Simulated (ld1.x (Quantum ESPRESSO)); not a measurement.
**Pseudopotential generation for Ag**

- system: silver (Ag, Z = 47), core [Kr], reference valence 4d10 5s1 5p0, valence charge 11.
- method: PAW potential, LDA (PZ), scalar-relativistic, made with ld1.x (Quantum ESPRESSO) 7.5

The input:
```
 &input
   title='Ag', zed=47., rel=1, dft='PZ', iswitch=3,
   config='[Kr] 4d10 5s1 5p0',
   nld=3, rlderiv=4.30, eminld=-3.0, emaxld=5.0, deld=0.02
 /
 &inputp
   pseudotype=3, lpaw=.true., tm=.true., lloc=-1, rcloc=0.55,
   nlcc=.true., new_core_ps=.true., rcore=0.25,
   which_augfun='BG', rmatch_augfun=0.30,
   file_pseudopw='Ag.UPF', file_wfcaegen='ae.wfc', file_wfcncgen='nc.wfc', file_beta='beta', file_chi='chi', file_wfcusgen='us.wfc'
 /
6
5S  1  0   1.00   0.00  1.70  1.95  0.0
5S  1  0   0.00   4.60  1.70  1.95  0.0
5P  2  1   0.00   0.00  3.35  3.95  0.0
5P  2  1   0.00   2.05  3.35  3.95  0.0
4D  3  2  10.00   0.00  0.30  0.40  0.0
4D  3  2   0.00   0.05  0.30  0.40  0.0
 &test
   configts(1)='4d10 5s1 5p0'
 /
```

Command:
```bash
ld1.x < Ag.in > Ag.out
```

Log:
```
     Program LD1 v.7.5
     --------------------------- All-electron run ----------------------------

     Ag
     scalar relativistic calculation

     atomic number is 47.00
     dft =PZ   lsd =0 sic =0 latt =0  beta=0.20 tr2=1.0E-14
     Exchange-correlation= PZ
                           (   1   1   0   0   0   0   0)
     mesh =1237 r(mesh) =  99.46963 a.u. xmin = -7.00 dx = 0.01250
     1 Ry =  13.60569312 eV, c = 137.03599908

     n l     nl                  e(Ry)          e(Ha)          e(eV)
     1 0     1S 1( 2.00)     -1859.4430      -929.7215    -25299.0107
     2 0     2S 1( 2.00)      -273.8453      -136.9226     -3725.8549
     2 1     2P 1( 6.00)      -245.7942      -122.8971     -3344.2009
     3 0     3S 1( 2.00)       -50.1688       -25.0844      -682.5811
     3 1     3P 1( 6.00)       -40.9552       -20.4776      -557.2232
     4 0     4S 1( 2.00)        -6.9881        -3.4940       -95.0778
     4 1     4P 1( 6.00)        -4.3120        -2.1560       -58.6672
     3 2     3D 1(10.00)       -26.3791       -13.1895      -358.9056
     4 2     4D 1(10.00)        -0.5631        -0.2816        -7.6619
     5 0     5S 1( 1.00)        -0.3469        -0.1734        -4.7197
     5 1     5P 1( 0.00)        -0.0622        -0.0311        -0.8460

     final scf error:  8.3E-15 reached in  23 iterations

     Etot =  -10622.264787 Ry,   -5311.132394 Ha, -144523.274964 eV

     Ekin =   11032.502409 Ry,    5516.251205 Ha,  150104.842159 eV
     Encl =  -25685.709504 Ry,  -12842.854752 Ha, -349471.881153 eV
     Eh   =    4319.191280 Ry,    2159.595640 Ha,   58765.591092 eV
     Exc  =    -288.248972 Ry,    -144.124486 Ha,   -3921.827063 eV

     normalization and overlap integrals

     s(1S/1S) =  1.000000  <r> =   0.0311  <r2> =    0.0013  r(max) =   0.0202
     s(2S/2S) =  1.000000  <r> =   0.1351  <r2> =    0.0215  r(max) =   0.1136
     s(2P/2P) =  1.000000  <r> =   0.1177  <r2> =    0.0169  r(max) =   0.0907
     s(3S/3S) =  1.000000  <r> =   0.3692  <r2> =    0.1559  r(max) =   0.3328
     s(3P/3P) =  1.000000  <r> =   0.3681  <r2> =    0.1574  r(max) =   0.3246
     s(4S/4S) =  1.000000  <r> =   0.9111  <r2> =    0.9421  r(max) =   0.8186
     s(4P/4P) =  1.000000  <r> =   1.0003  <r2> =    1.1495  r(max) =   0.8714
     s(3D/3D) =  1.000000  <r> =   0.3460  <r2> =    0.1427  r(max) =   0.2725
     s(4D/4D) =  1.000000  <r> =   1.4215  <r2> =    2.5216  r(max) =   1.0381
     s(5S/5S) =  1.000000  <r> =   3.1080  <r2> =   11.2353  r(max) =   2.4902
     s(5P/5P) =  1.000000  <r> =   4.9934  <r2> =   30.3767  r(max) =   3.6688

     ------------------------ End of All-electron run ------------------------

     --------------------- Generating PAW atomic setup --------------------

      Generating local potential from pseudized AE potential:
      Matching radius rcloc =   0.5500

      Local pseudo, rcloc= 0.549 Estimated cut-off energy=    80.15 Ry

      Computing core charge for nlcc:

       r > 0.25 : true rho core
      Core charge pseudized with two Bessel functions
      Integrated core pseudo-charge :  28.27
      Wfc-us  5S rcutus= 1.964  Estimated cut-off energy=    31.00 Ry
      Wfc-us  5S rcutus= 1.964  Estimated cut-off energy=    17.91 Ry
      Wfc-us  5P rcutus= 3.954  Estimated cut-off energy=     4.83 Ry
      Wfc-us  5P rcutus= 3.954  Estimated cut-off energy=     4.84 Ry
      Wfc-us  4D rcutus= 0.396  Estimated cut-off energy=   909.21 Ry
      l=   2 integral=    0.000007556 r(ikk)     0.584120722

 %%%%%%%%%%%%%%%%%%%%%%%%%%%%%%%%%%%%%%%%%%%%%%%%%%%%%%%%%%%%%%%%%%%%%%%%%%%%%%
     Error in routine compute_chi (1):
     chi too large beyond r_c
 %%%%%%%%%%%%%%%%%%%%%%%%%%%%%%%%%%%%%%%%%%%%%%%%%%%%%%%%%%%%%%%%%%%%%%%%%%%%%%

     stopping ...
```

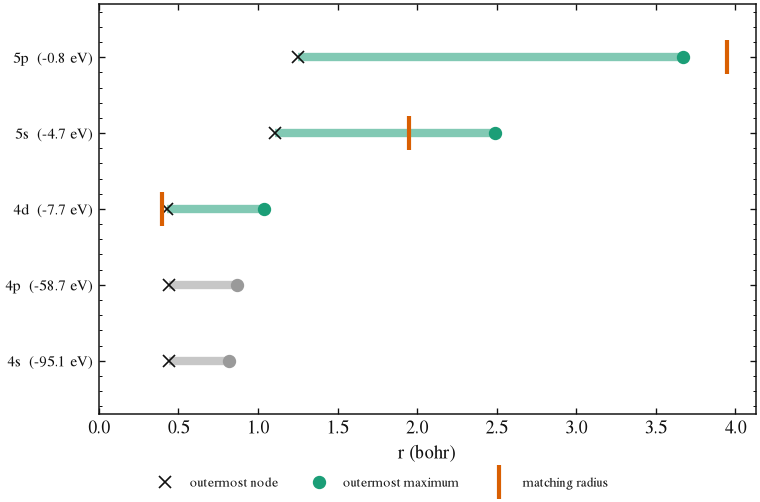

*Outer shells of the all-electron reference atom: each bar runs from the outermost node (or the nucleus) to the outermost maximum of u(r); the tick is the radius chosen for the pseudo-wave. Shells without a tick have no pseudo-wave of their own. Levels, nodes and maxima are from ld1.x, scalar-relativistic.*

- Radii against the shells: 4d: 0.40 bohr, inside the outermost node; 5s: 1.95 bohr, between node and maximum; 5p: 3.95 bohr, outside the maximum.

What the run reported:

- outcome: ended with an error
- hardware: 1 CPU thread, shared host

Diagnosis:

The generator stopped with the message “compute_chi: chi too large beyond r_c”. In words: the function χ = (ε − T − V_loc)φ does not vanish beyond the cutoff radius. The 4d radius (0.400 bohr) lies inside the outermost all-electron node (0.431 bohr).

Time and hardware: the calculation behind this lasted 0.08 s of wall time on one thread (processor not recorded).
